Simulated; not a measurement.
**Te on Ni(100): change of the work function**

Wanted: Δφ(θ) for Te/Ni(100), starting from the bridge site.

Program: an electronic-structure code. Level of theory: plane-wave DFT, RPBE, built-in PAW, in the first sound run; inputs show where later runs differ. Results are calculated unless marked as measured.

### Step 1. Starting point

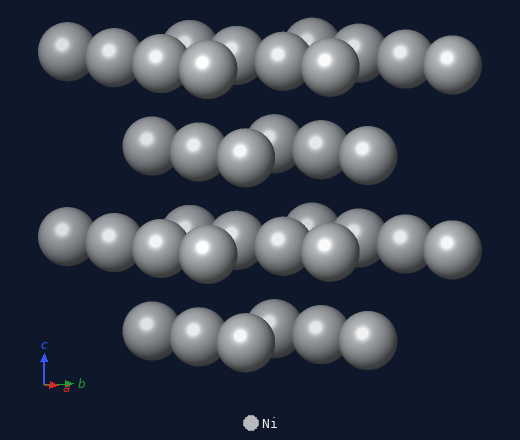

The cell as given, from the side, with the c axis up (nickel light grey). 3×2×1 cells are drawn. Some periodic images of atoms are drawn too.

The cell holds 4 atoms: 4 Ni. Cell: a = 2.489 Å, b = 2.489 Å, c = 23.280 Å, α = 90.0°, β = 90.0°, γ = 90.0°. Vacuum lies along c.

As a file:

```cif
data_structure
_symmetry_space_group_name_H-M 'P 1'
_symmetry_Int_Tables_number 1
_cell_length_a 2.4890
_cell_length_b 2.4890
_cell_length_c 23.2800
_cell_angle_alpha 90.000
_cell_angle_beta 90.000
_cell_angle_gamma 90.000
_cell_volume 144.22
loop_
_atom_site_label
_atom_site_type_symbol
_atom_site_fract_x
_atom_site_fract_y
_atom_site_fract_z
_atom_site_occupancy
Ni1 Ni 0.50000 0.50000 0.38660 1
Ni2 Ni 0.00000 0.00000 0.46220 1
Ni3 Ni 0.50000 0.50000 0.53780 1
Ni4 Ni 0.00000 0.00000 0.61340 1
```

### Step 2. The clean slab

The bare slab comes first, as the zero from which every change is counted. The two lowest layers are held at bulk places and the upper ones relax. The dipole correction removes the false field that a one-sided slab makes across the periodic vacuum, so each face gets a flat vacuum level of its own.

Contents of input.yaml:

```yaml
crystal:
  lattice:
    - [2.4890158698, 0.0, 0.0]
    - [0.0, 2.4890158698, 0.0]
    - [0.0, 0.0, 23.28]
  atoms:
    - { symbol: Ni, position: [0.5, 0.5, 0.3865979381], spin: 0.7 }
    - { symbol: Ni, position: [0.0, 0.0, 0.4621993127], spin: 0.7 }
    - { symbol: Ni, position: [0.5, 0.5, 0.5378006873], spin: 0.7 }
    - { symbol: Ni, position: [0.0, 0.0, 0.6134020619], spin: 0.7 }
magnetization:
  spin_polarized: true
kpoints:
  mp_grid: { grid: [12, 12, 1] }
hamiltonian:
  xc: rpbe
scf:
  occupations: { method: fermi_dirac, width: 0.1 }
  convergence: { dr2_threshold: 1.0e-08 }
efield:
  axis: 3
  dipole_correction: true
  ramp_position: 0.97
  ramp_width: 0.06
relax:
  f_tol: 0.02
  max_steps: 60
  constraints: [{ sites: [0, 1] }]
output:
  write_potential: true
  write_density: true
  volumetric_format: npy
```

On the command line:

```
$ dft run input.yaml --threads 4 --pin off --max-ram 12288MiB --backend cpu --events-out ev --progress --plain --runs-dir out
```

Numbers of over 12 decimals in the logs are rounded to 6 here.

What it wrote:

```text
Engine: dft, aarch64-unknown-linux-gnu
Pseudopotentials: kind: paw
Pseudopotential: Ni, paw, valence charge 18, recommended cutoff 420 eV (normal), Ni.paw
Functional definition: RPBE
  parameter kappa = 0.804
  parameter beta = 0.066725
  exchange = rpbe_x(kappa = kappa, mu = beta*pi^2/3)
  correlation = pbe_c(beta = beta)
Crystal: 4 atoms, lattice volume = 144.224 Å³
Basis set: ecut = 420 eV, 2797 PW (Γ), exchange–correlation on 36×36×320 points (8 copies of the dense FFT grid, shifted against one another)
Bands: 45, of which v1, the nominal top of the filled ones, is band 36 counted from 1 (35 counted from 0)
Symmetry: 8 space group operations
k-points: 28 of 144
Non-local potential: Ni, projectors of the file, l = 0: 3, l = 1: 2, l = 2: 3, l = 3: 1
PAW form: soft (Blöchl's): semilocal exchange-correlation on the pseudo side does not see the compensation charge
PAW frozen core: Ni, regenerated for the run's functional, and the local potential with it (the file was generated under x = pbe(κ = 0.804, μ = 0.219515), c = pbe(β = 0.066725))
PAW one-centre angular grid: Ni, 590 points (default); XC on 64 Gauss nodes
Initial density: superposition of atomic densities (neutral atoms: chi_scale 0, normalization atom)
Starting moments: Σ|m| = 2.8 μB on 4 of 4 sites
Initial wavefunctions: pseudopotential atomic-orbital guess
Functional: x = rpbe, c = pbe(β = 0.066725)
SCF iter   1: F=—  HF=-23373.422765 eV  |F-HF|=—  |Δ(HF+E_count)|=         —  Δρ=2.04e-2 (↑1.67e-2 ↓2.04e-2)  dr2=3.73e0  dr2_m=2.50e-1  M=2.988 μB ∫|m|=3.127 μB  β_m=1.00  ethr=3.10e-3  p=-0.000 e·Å  D=-6.64e-14 V/Å  ΔV_dip=0.00 eV  dr2_dipole=1.54e-7  V_vac-E_F(+/−)=7.04/7.04 eV  ⟨swp⟩=12.1  Hψ=13145  notcnv=0  defer=29
Mixer restart at iter 1: flushing history
efield: sawtooth ramp at fractional position 0.9700 (set: `efield.ramp_position`, or a place that a band, a saddle search or an elastic batch's reference lends), width 0.0600; the density the first Hamiltonian is built on has a dipole p = -0.000 e·Å; the dipole correction subtracts the counter field D = -6.64e-14 V/Å, which shifts the + side's vacuum level by +0.00 eV against the − side's; the planar-averaged density in the ramp window peaks in size at 2.1e-5 e/Å³
preconditioner: auto → LDOS  [metal: Δε(μ)=0.012 eV  Ē_g=6.948 eV  σ=0.100 eV  W_gap=0.03  n_scr=18 (ndim 8)  ℏωp=19.6 eV  f_vac=0.627  D(μ)=8.52/eV (n_scr^D=84)]
spin=Collinear: LDOS preconditioning applied to the charge; magnetization (m = ρ↑ − ρ↓) channel mixes plain (no charge-response kernel on spin).
SCF iter   2: F=—  HF=-23374.267233 eV  |F-HF|=—  |Δ(HF+E_count)|=   8.44e-1  Δρ=1.22e-2 (↑1.22e-2 ↓9.30e-3)  dr2=7.69e-1  dr2_m=6.00e-3  M=2.949 μB ∫|m|=3.224 μB  β_m=0.34  ethr=3.10e-3  p=-0.000 e·Å  D=-4.47e-4 V/Å  ΔV_dip=0.01 eV  dr2_dipole=2.17e-4  V_vac-E_F(+/−)=6.13/6.12 eV  ⟨swp⟩=3.0  Hψ=4364  notcnv=0  defer=74
density mixer auto → msr1: a metal under ldos (density of states about μ 3.96 of a free-electron gas's, 18 screened modes)
SCF iter   3: F=—  HF=-23375.961735 eV  |F-HF|=—  |Δ(HF+E_count)|=    1.69e0  Δρ=4.54e-3 (↑4.19e-3 ↓4.54e-3)  dr2=1.13e-1  dr2_m=2.65e-3  M=2.950 μB ∫|m|=3.292 μB  β_m=0.45  ethr=1.07e-3  p=0.000 e·Å  D=8.28e-6 V/Å  ΔV_dip=-0.00 eV  dr2_dipole=2.94e-4  V_vac-E_F(+/−)=5.55/5.55 eV  ⟨swp⟩=3.1  Hψ=4177  notcnv=0  defer=74
SCF iter   4: F=—  HF=-23377.115445 eV  |F-HF|=—  |Δ(HF+E_count)|=         —  Δρ=5.40e-3 (↑4.34e-3 ↓5.40e-3)  dr2=9.00e-2  dr2_m=2.26e-3  M=2.929 μB ∫|m|=3.327 μB  β_m=0.45  ethr=1.57e-4  p=0.000 e·Å  D=2.72e-4 V/Å  ΔV_dip=-0.01 eV  dr2_dipole=2.59e-4  V_vac-E_F(+/−)=5.10/5.11 eV  ⟨swp⟩=3.0  Hψ=4799  notcnv=0  defer=80
SCF iter   5: F=—  HF=-23377.421213 eV  |F-HF|=—  |Δ(HF+E_count)|=   3.06e-1  Δρ=4.19e-3 (↑1.26e-3 ↓4.19e-3)  dr2=2.81e-2  dr2_m=4.72e-3  M=2.857 μB ∫|m|=3.268 μB  β_m=0.72  ethr=1.25e-4  p=0.000 e·Å  D=4.16e-4 V/Å  ΔV_dip=-0.01 eV  dr2_dipole=1.31e-5  V_vac-E_F(+/−)=4.93/4.94 eV  ⟨swp⟩=2.2  Hψ=4044  notcnv=0  defer=85
SCF iter   6: F=—  HF=-23377.503695 eV  |F-HF|=—  |Δ(HF+E_count)|=   8.25e-2  Δρ=3.48e-3 (↑1.11e-3 ↓3.48e-3)  dr2=1.84e-2  dr2_m=2.33e-3  M=2.783 μB ∫|m|=3.198 μB  β_m=0.86  ethr=3.90e-5  p=0.000 e·Å  D=2.37e-5 V/Å  ΔV_dip=-0.00 eV  dr2_dipole=6.68e-7  V_vac-E_F(+/−)=4.80/4.80 eV  ⟨swp⟩=2.2  Hψ=4157  notcnv=0  defer=90
SCF iter   7: F=—  HF=-23377.503476 eV  |F-HF|=—  |Δ(HF+E_count)|=   2.20e-4  Δρ=1.47e-3 (↑1.47e-3 ↓1.46e-3)  dr2=7.62e-3  dr2_m=4.36e-5  M=2.780 μB ∫|m|=3.195 μB  β_m=0.66  ethr=2.56e-5  p=0.000 e·Å  D=3.31e-4 V/Å  ΔV_dip=-0.01 eV  dr2_dipole=4.40e-5  V_vac-E_F(+/−)=4.72/4.73 eV  ⟨swp⟩=2.6  Hψ=4724  notcnv=0  defer=95
SCF iter   8: F=—  HF=-23377.501740 eV  |F-HF|=—  |Δ(HF+E_count)|=   1.74e-3  Δρ=4.46e-4 (↑2.47e-4 ↓4.46e-4)  dr2=2.58e-4  dr2_m=1.10e-4  M=2.778 μB ∫|m|=3.191 μB  β_m=0.78  ethr=1.06e-5  p=-0.000 e·Å  D=-2.21e-5 V/Å  ΔV_dip=0.00 eV  dr2_dipole=3.75e-7  V_vac-E_F(+/−)=4.74/4.74 eV  ⟨swp⟩=2.0  Hψ=3900  notcnv=0  defer=91
SCF iter   9: F=—  HF=-23377.501715 eV  |F-HF|=—  |Δ(HF+E_count)|=   2.54e-5  Δρ=1.71e-4 (↑9.75e-5 ↓1.71e-4)  dr2=5.01e-5  dr2_m=1.22e-5  M=2.776 μB ∫|m|=3.191 μB  β_m=0.85  ethr=3.58e-7  p=0.000 e·Å  D=7.31e-5 V/Å  ΔV_dip=-0.00 eV  dr2_dipole=6.41e-8  V_vac-E_F(+/−)=4.72/4.72 eV  ⟨swp⟩=3.2  Hψ=5639  notcnv=0  defer=91
SCF iter  10: F=—  HF=-23377.501752 eV  |F-HF|=—  |Δ(HF+E_count)|=   3.77e-5  Δρ=2.20e-4 (↑1.53e-4 ↓2.20e-4)  dr2=1.16e-4  dr2_m=2.44e-6  M=2.775 μB ∫|m|=3.190 μB  β_m=0.63  ethr=6.96e-8  p=-0.000 e·Å  D=-1.01e-4 V/Å  ΔV_dip=0.00 eV  dr2_dipole=9.44e-7  V_vac-E_F(+/−)=4.71/4.71 eV  ⟨swp⟩=2.1  Hψ=4589  notcnv=0  defer=90
SCF iter  11: F=—  HF=-23377.501720 eV  |F-HF|=—  |Δ(HF+E_count)|=   3.26e-5  Δρ=3.76e-5 (↑3.37e-5 ↓3.76e-5)  dr2=3.75e-6  dr2_m=4.64e-7  M=2.775 μB ∫|m|=3.190 μB  β_m=0.62  ethr=6.96e-8  p=0.000 e·Å  D=1.92e-5 V/Å  ΔV_dip=-0.00 eV  dr2_dipole=3.43e-7  V_vac-E_F(+/−)=4.71/4.71 eV  ⟨swp⟩=2.3  Hψ=4391  notcnv=0  defer=91
SCF iter  12: F=—  HF=-23377.501721 eV  |F-HF|=—  |Δ(HF+E_count)|=   1.42e-6  Δρ=1.55e-5 (↑4.69e-6 ↓1.55e-5)  dr2=2.91e-7  dr2_m=8.15e-8  M=2.775 μB ∫|m|=3.190 μB  β_m=0.77  ethr=5.21e-9  p=0.000 e·Å  D=1.04e-6 V/Å  ΔV_dip=-0.00 eV  dr2_dipole=5.55e-10  V_vac-E_F(+/−)=4.71/4.71 eV  ⟨swp⟩=3.0  Hψ=5140  notcnv=0  defer=91
[...]
preconditioner: auto → LDOS  [metal: Δε(μ)=0.007 eV  Ē_g=6.754 eV  σ=0.100 eV  W_gap=0.02  n_scr=18 (ndim 8)  ℏωp=19.6 eV  f_vac=0.637  D(μ)=7.41/eV (n_scr^D=74)]
spin=Collinear: LDOS preconditioning applied to the charge; magnetization (m = ρ↑ − ρ↓) channel mixes plain (no charge-response kernel on spin).
SCF iter   2: F=—  HF=-23377.511396 eV  |F-HF|=—  |Δ(HF+E_count)|=   2.92e-4  Δρ=7.55e-4 (↑7.55e-4 ↓6.74e-4)  dr2=2.27e-3  dr2_m=4.20e-5  M=2.785 μB ∫|m|=3.205 μB  β_m=0.31  ethr=1.95e-5  p=-0.000 e·Å  D=-4.67e-4 V/Å  ΔV_dip=0.01 eV  dr2_dipole=4.36e-4  V_vac-E_F(+/−)=4.73/4.72 eV  ⟨swp⟩=2.0  Hψ=3680  notcnv=0  defer=90
density mixer auto → msr1: a metal under ldos (density of states about μ 3.57 of a free-electron gas's, 18 screened modes)
SCF iter   3: F=—  HF=-23377.511475 eV  |F-HF|=—  |Δ(HF+E_count)|=   7.86e-5  Δρ=5.34e-4 (↑5.34e-4 ↓4.35e-4)  dr2=2.14e-4  dr2_m=1.29e-4  M=2.784 μB ∫|m|=3.204 μB  β_m=0.37  ethr=3.15e-6  p=-0.000 e·Å  D=-5.40e-4 V/Å  ΔV_dip=0.01 eV  dr2_dipole=1.38e-5  V_vac-E_F(+/−)=4.73/4.72 eV  ⟨swp⟩=2.3  Hψ=3508  notcnv=0  defer=88
SCF iter   4: F=—  HF=-23377.511590 eV  |F-HF|=—  |Δ(HF+E_count)|=   1.15e-4  Δρ=3.07e-4 (↑2.80e-4 ↓3.07e-4)  dr2=6.67e-5  dr2_m=5.65e-5  M=2.786 μB ∫|m|=3.205 μB  β_m=0.46  ethr=2.97e-7  p=-0.000 e·Å  D=-3.86e-4 V/Å  ΔV_dip=0.01 eV  dr2_dipole=4.02e-7  V_vac-E_F(+/−)=4.72/4.71 eV  ⟨swp⟩=2.1  Hψ=4109  notcnv=0  defer=89
SCF iter   5: F=—  HF=-23377.511652 eV  |F-HF|=—  |Δ(HF+E_count)|=   6.15e-5  Δρ=1.15e-4 (↑1.15e-4 ↓1.08e-4)  dr2=2.68e-5  dr2_m=5.39e-6  M=2.785 μB ∫|m|=3.205 μB  β_m=0.49  ethr=9.27e-8  p=-0.000 e·Å  D=-2.30e-4 V/Å  ΔV_dip=0.01 eV  dr2_dipole=3.29e-6  V_vac-E_F(+/−)=4.72/4.71 eV  ⟨swp⟩=2.0  Hψ=4511  notcnv=0  defer=89
SCF iter   6: F=—  HF=-23377.511660 eV  |F-HF|=—  |Δ(HF+E_count)|=   8.52e-6  Δρ=6.42e-5 (↑4.27e-5 ↓6.42e-5)  dr2=1.90e-6  dr2_m=2.35e-6  M=2.786 μB ∫|m|=3.206 μB  β_m=0.59  ethr=3.72e-8  p=-0.000 e·Å  D=-7.42e-5 V/Å  ΔV_dip=0.00 eV  dr2_dipole=3.37e-8  V_vac-E_F(+/−)=4.71/4.71 eV  ⟨swp⟩=2.1  Hψ=3759  notcnv=0  defer=89
SCF iter   7: F=—  HF=-23377.511664 eV  |F-HF|=—  |Δ(HF+E_count)|=   3.95e-6  Δρ=3.23e-5 (↑2.29e-5 ↓3.23e-5)  dr2=1.53e-6  dr2_m=4.51e-7  M=2.786 μB ∫|m|=3.206 μB  β_m=0.63  ethr=2.63e-9  p=-0.000 e·Å  D=-2.87e-5 V/Å  ΔV_dip=0.00 eV  dr2_dipole=8.49e-8  V_vac-E_F(+/−)=4.71/4.71 eV  ⟨swp⟩=2.7  Hψ=4963  notcnv=0  defer=89
SCF iter   8: F=—  HF=-23377.511664 eV  |F-HF|=—  |Δ(HF+E_count)|=   4.73e-7  Δρ=2.00e-5 (↑1.30e-5 ↓2.00e-5)  dr2=6.86e-7  dr2_m=1.20e-7  M=2.786 μB ∫|m|=3.207 μB  β_m=0.59  ethr=2.12e-9  p=0.000 e·Å  D=2.22e-5 V/Å  ΔV_dip=-0.00 eV  dr2_dipole=7.02e-9  V_vac-E_F(+/−)=4.71/4.71 eV  ⟨swp⟩=2.4  Hψ=4591  notcnv=0  defer=89
SCF iter   9: F=—  HF=-23377.511664 eV  |F-HF|=—  |Δ(HF+E_count)|=   1.44e-7  Δρ=6.49e-6 (↑1.90e-6 ↓6.49e-6)  dr2=6.36e-8  dr2_m=2.00e-8  M=2.786 μB ∫|m|=3.207 μB  β_m=0.56  ethr=9.53e-10  p=0.000 e·Å  D=3.33e-5 V/Å  ΔV_dip=-0.00 eV  dr2_dipole=7.53e-9  V_vac-E_F(+/−)=4.71/4.71 eV  ⟨swp⟩=2.1  Hψ=3669  notcnv=0  defer=89
SCF iter  10: F=—  HF=-23377.511664 eV  |F-HF|=—  |Δ(HF+E_count)|=   7.96e-8  Δρ=2.38e-6 (↑1.84e-6 ↓2.38e-6)  dr2=7.49e-9  dr2_m=3.91e-9  M=2.786 μB ∫|m|=3.207 μB  β_m=0.58  ethr=8.83e-11  p=0.000 e·Å  D=3.49e-5 V/Å  ΔV_dip=-0.00 eV  dr2_dipole=1.54e-10  V_vac-E_F(+/−)=4.71/4.71 eV  ⟨swp⟩=2.0  Hψ=3666  notcnv=0  defer=89
SCF iter  11: F=-23377.511664 eV  HF=-23377.511664 eV  |F-HF|=4.71e-9  |Δ(HF+E_count)|=   1.04e-8  Δρ=1.71e-6 (↑8.49e-7 ↓1.71e-6)  dr2=6.31e-9  dr2_m=6.28e-10  M=2.786 μB ∫|m|=3.207 μB  ethr=1.04e-11  p=0.000 e·Å  D=3.61e-5 V/Å  ΔV_dip=-0.00 eV  dr2_dipole=6.20e-10  V_vac-E_F(+/−)=4.71/4.71 eV  ⟨swp⟩=6.9  Hψ=16815  notcnv=0
SCF 3 converged in 11 iterations: F = -23377.511664 eV  dr2 = 6.31e-9
relax step   3: F+E_penalty+E_count = -23377.51166440 eV  Δ(F+E_penalty+E_count) = -4.219e-3 eV  max|allowed force component| = 6.383e-3 eV/Å  Δτ_max = 0.0371 Å  (11 SCF iters, accepted)
NSCF: frozen V_eff on 28 k-points
the band table was solved once a step of the walk had ended and its energy, with any forces and stress, was formed, with the checks that follow a solve (14477 applications of the Hamiltonian). They found nothing against the state; the energy, forces and stress were not computed again (output.eigenvalues in the input reference)
WARN: The output density's exchange-correlation potential varies sharply where the density is thin. Do not read a vacuum level from v_tot or v_xc, or from such a field of the output density. On a cell that repeats whose density bears no net charge and no dipole along the vacuum's axis use v_es (v_loc + v_h of the components); under efield.dipole_correction with no amplitude use v_es + v_field, which holds any externa [...]
SCF converged after 11 iterations
Magnetization: 2.7861 μB (37.3931 up, 34.6069 down)
Absolute magnetization: 3.2097 μB (∫|ρ↑−ρ↓|, with the PAW one-centre terms)
Spin contamination: 0.0458 ħ² per cell (⟨S²⟩ above its minimum at these occupations)
Per-site moments (μB) at R_I (Å): [(0.776227, 1.026719), (0.708752, 1.026719), (0.710326, 1.018914), (0.774186, 1.018914)]
Free energy (F): -23377.511664 eV
Harris-Foulkes:  -23377.511664 eV  (|F-HF|=4.71e-9)
Internal energy: -23377.271404 eV  (E = F + TS)
E sigma→0 (E₀):  -23377.391534 eV
Entropy (-TS):   -0.240261 eV (-60.065 meV/atom)
Fermi energy:    2.305891 eV
Dipole field:    D = 0.000076 V/Å  (p = 0.000060 e·Å, saw-weighted, corrected)
Work function:   Φ+ = 4.7123 eV   Φ− = 4.7141 eV
Levels:          The Fermi level and band energies are counted from a zero that moves with the ramp; work functions are not
--- Per-component energies (eV) ---
  E_band       = -2266.848672
  E_kinetic    = 1124.023402
  E_local      = -158613.116405  (includes V_loc(G=0)·N_el)
  E_nonlocal   = 2551.096165
  E_hartree    = 77607.842121
  E_xc         = -335.075522
  E_vxc        = -431.032485  (∫ρ·V_xc dr)
  E_paw        = -6547.490958  (= ΣΔE_a)
  E_vpaw       = -2113.518254  (= ΣTr[D̂ρ^β])
  E_aug_tail   = 0.002143  (compensation charges beyond the density's cutoff)
  E_efield     = 0.000000  (sawtooth field / dipole correction)
  E_vefield    = -0.000122  (∫n·V_field dr)
  E_ewald      = 60835.625031
  E_core_change = -0.177381  (= ΣΔE_core)
  E_smearing   = -0.240261  (= −TS)
  E_closure    = 0.000000  (closes the sum)
  Σ components = -23377.511664   (vs F -23377.511664, Δ=0.00e0)
--- Forces (eV/Å), atoms counted from 1 ---
  atom   1  Ni    -0.00000000     0.00000000     0.13344849
  atom   2  Ni     0.00000000     0.00000000    -0.14305050
  atom   3  Ni     0.00000000     0.00000000     0.00638327
  atom   4  Ni     0.00000000     0.00000000     0.00321190
  max |Σ_I F_I| component: 6.84e-6 eV/Å
--- Band table (eV; the first three rows and the last of 56) ---
  k-point 0 ↑: bands = [... 32 lower, 1.3326, 1.3597, 1.3597, 1.6042, 1.7034, 1.7116, 1.7116, 2.3910, ... 5 higher]
  k-point 1 ↑: bands = [... 32 lower, 1.1240, 1.1705, 1.4589, 1.4873, 1.5393, 1.6676, 1.7343, 2.7565, ... 5 higher]
  k-point 2 ↑: bands = [... 32 lower, 0.9849, 1.0321, 1.4153, 1.4557, 1.5821, 1.6531, 1.7297, 3.4811, ... 5 higher]
  k-point 27 ↓: bands = [... 32 lower, 2.7227, 2.7466, 2.9694, 2.9828, 5.8342, 5.8342, 8.2082, 8.2082, ... 5 higher]
--- Relaxed structure (3 steps of the walk, 3 accepted, 0 SCFs on fresh bases) ---
  F+E_penalty+E_count = -23377.51166440 eV   max|allowed force component| = 6.383e-3 eV/Å
  atoms:
    - { symbol: Ni, position: [0.5, 0.5, 0.386598] }
    - { symbol: Ni, position: [0.0, 0.0, 0.4621993127] }
    - { symbol: Ni, position: [0.5, 0.5, 0.540306] }
    - { symbol: Ni, position: [0, 0.0, 0.614753] }
```

The job ended after 48 s (4 threads of Arm Neoverse V1, shared host; peak memory 0.6 GiB; 3.1 min of CPU time).

The steps of the relaxation:

```csv
step,energy less that of the first step (eV),largest force component (eV/Å)
1,0.0000,0.3952
2,-0.0057,0.2589
3,-0.0099,0.0064
```

Forces are held to the 8 operations that the run works with; a distortion that breaks them can't arise in this run.

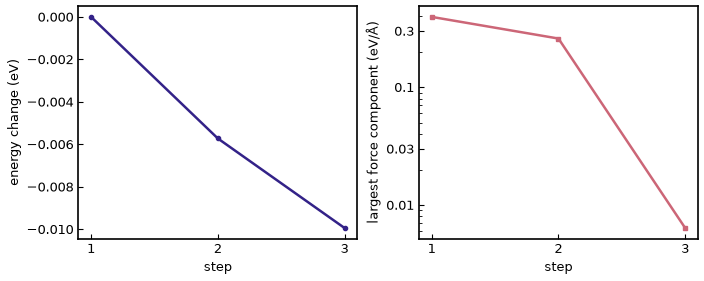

Energy and largest force along the relaxation.

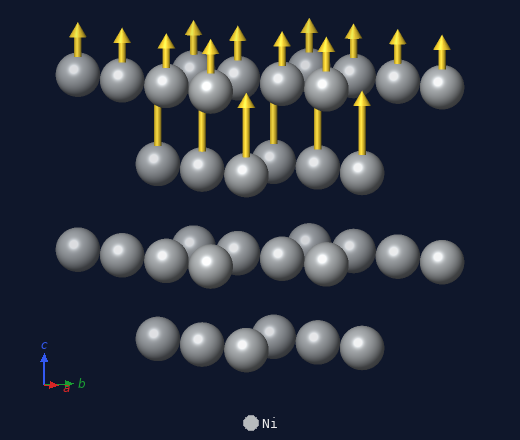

Displacements in the relaxation, exaggerated; the longest in the cell stands for 0.06 Å. 3×2×1 cells are drawn. Some periodic images of atoms are drawn too.

The atoms that moved most (Å):

```csv
atom,dx,dy,dz,length
Ni3,0.000,0.000,0.058,0.058
Ni4,0.000,0.000,0.031,0.031
```

Final coordinates:

```xyz
4
Lattice="2.4890 0.0000 0.0000 0.0000 2.4890 0.0000 0.0000 0.0000 23.2800" Properties=species:S:1:pos:R:3
Ni    1.2445    1.2445    9.0000
Ni    0.0000    0.0000   10.7600
Ni    1.2445    1.2445   12.5783
Ni    0.0000    0.0000   14.3115
```

This step gave:

```
energy at zero smearing   : -23377.3915 eV
total moment              : 2.786 μB
site moments              : 0.7762, 0.7088, 0.7103, 0.7742 μB
work function, upper face : 4.712 eV
dipole along the normal   : 6.02e-5 e·Å
```

Running mean over 1.76 Å of the planar mean; the ramp of the sawtooth is left out. Electron's electrostatic potential energy less the Fermi level against z:

```csv
z (Å),electron's electrostatic potential energy less the Fermi level (eV)
4,4.71
6,4.67
8,-1.84
10,-10.3
12,-9.92
14,-10.4
16,3.59
18,4.71
20,4.71
```

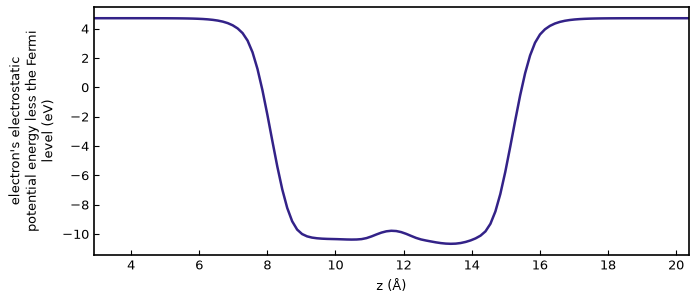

Electron's electrostatic potential energy less the Fermi level against z.

Site moment by atom:

```csv
atom,site moment (μB)
Ni1,0.776
Ni2,0.709
Ni3,0.710
Ni4,0.774
```

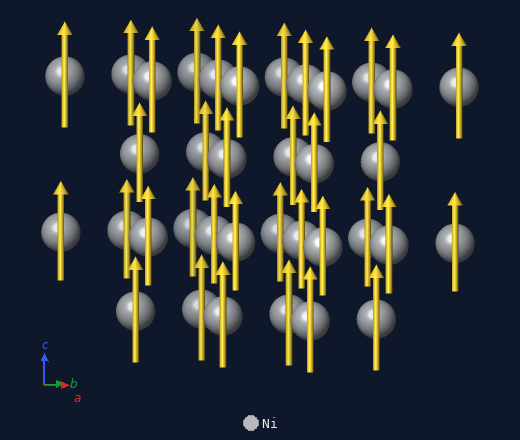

Site moment as arrows, the longest 0.776 μB. Up and down stand for the sign. Arrows give size and sign along the axis of quantisation, drawn up and down the page. 3×2×1 cells are drawn. Some periodic images of atoms are drawn too.

The relaxation took 3 steps and lowered the energy by 0.0099 eV; the largest force on the free atoms ends at 0.0064 eV/Å.

The work function of the upper face is 4.71 eV.

(Part 1 of 7 ends here.)

[Logs are printed without paths, hosts, clocks, repeated set-up lines and the standing remarks that a program may print on its own settings, such as how far it seeks lower states.]

[Hosts, paths, dates, database ids (printed as entryN), source tags and the programs' standing remarks are cut or masked in the printed files.]

[Maps of the electrostatic potential energy from the program leave out the sawtooth potential of an applied field or a dipole correction, so their vacuum need not be flat; planar profiles and work functions include it.]
